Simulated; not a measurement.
## Ir: single-point calculation

System: Ir (2 atoms in the cell).
Method: DFT, PBEsol, plane waves, norm-conserving potentials, Ueff = 30 eV on Ir f.

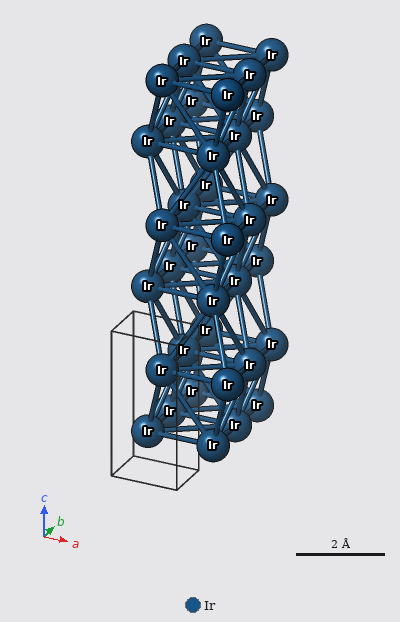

The input geometry (ball-and-stick view of the cell of the calculation, repeated 2 × 3 × 3, seen slightly off an axis). An atom can appear more than once, as a periodic image. Near neighbours in the periodic cell (some may lie outside the picture): Ir has 12 Ir at 2.08 Å.

Input file
```yaml
crystal:
  lattice:
    - [2.0771033452, 0.0, 0.0]
    - [-1.0385516726, 1.7988242632, 0.0]
    - [0.0, 0.0, 3.401834833]
  atoms:
    - { symbol: Ir, position: [0.3333333333, 0.6666666667, 0.25] }
    - { symbol: Ir, position: [0.6666666667, 0.3333333333, 0.75] }
kpoints:
  mp_grid: { grid: [16, 16, 9] }
scf:
  occupations: { method: fermi_dirac, width: 0.08 }
  max_iter: 100
hamiltonian:
  xc: pbesol
  pseudopotentials: { kind: nc }
  hubbard: { sites: [{ species: Ir, l: f, u_eff: 30.0 }] }
output:
  forces: true
  stress: true
  eigenvalues: true
```

Run on 1 thread of Arm Neoverse V1, 112 GiB of memory available, shared host.

Launch command:
```bash
dft run input.yaml --threads 1 --pin off --max-ram 2048MiB --backend cpu --events-out ev --progress --plain --runs-dir out
```

What the program printed
```
Error: inconsistent input (hamiltonian.hubbard.sites[].l, hamiltonian.hubbard.sites[].shell): hamiltonian.hubbard: the Ir pseudopotential carries no l=3 pseudo-atomic shell — pick an l its table provides
```

What the run reported

```tsv
quantity	value
outcome	refused by the program
space group (tolerance 0.01 Å)	P6₃/mmc (194)
```

The input was spoiled on purpose: a U on a shell that isn't there (`hamiltonian.hubbard`). The program refused the input: “inconsistent input (hamiltonian.hubbard.sites[].l, hamiltonian.hubbard.sites[].shell): hamiltonian.hubbard: the Ir pseudopotential carries no l=3 pseudo-atomic shell — pick an l its table provides”

The run behind this (2 atoms in its input) lasted 0.04 s of wall time on one thread of Arm Neoverse V1. The machine was shared, and the program was a development build.
